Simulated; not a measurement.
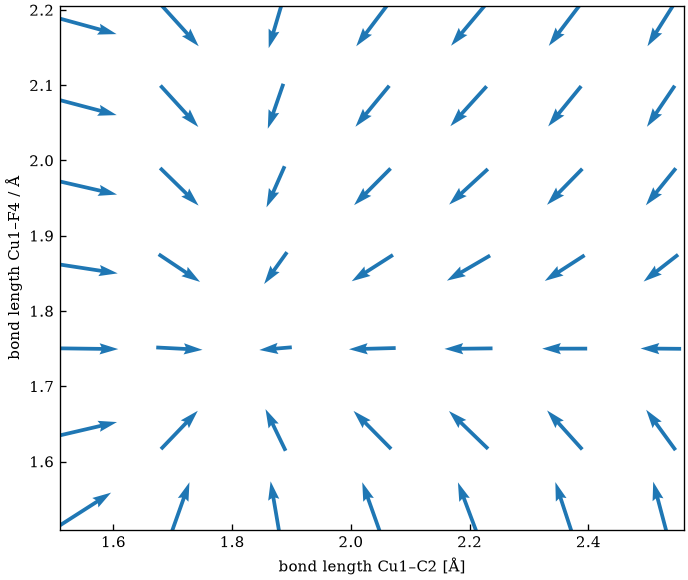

Cu(CO)F. Coordinates scanned: (1) bond length Cu1–C2; (2) bond length Cu1–F4. Nothing is relaxed (all other coordinates rigid). The grid has 7 × 7 points. These are results of RKS wB97X-V/def2-SVP, not measurements.

The picture shows arrows along the force (downhill), their lengths compressed.

### The arrows alone are given. Where is the energy lowest?

The arrows converge at about bond length Cu1–C2 = 1.799 Å, bond length Cu1–F4 = 1.743 Å (read from the interpolated surface).

The energy map of the same scan:

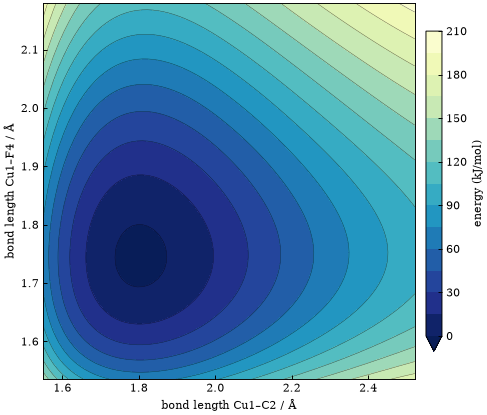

Energies are in kJ/mol, from the lowest grid point; between grid points the surface is interpolated.

The run behind this (4 atoms in its input) took 7.5 min (wall time) on one thread of Arm Neoverse V2. The host was shared with other jobs. The program was a development build.
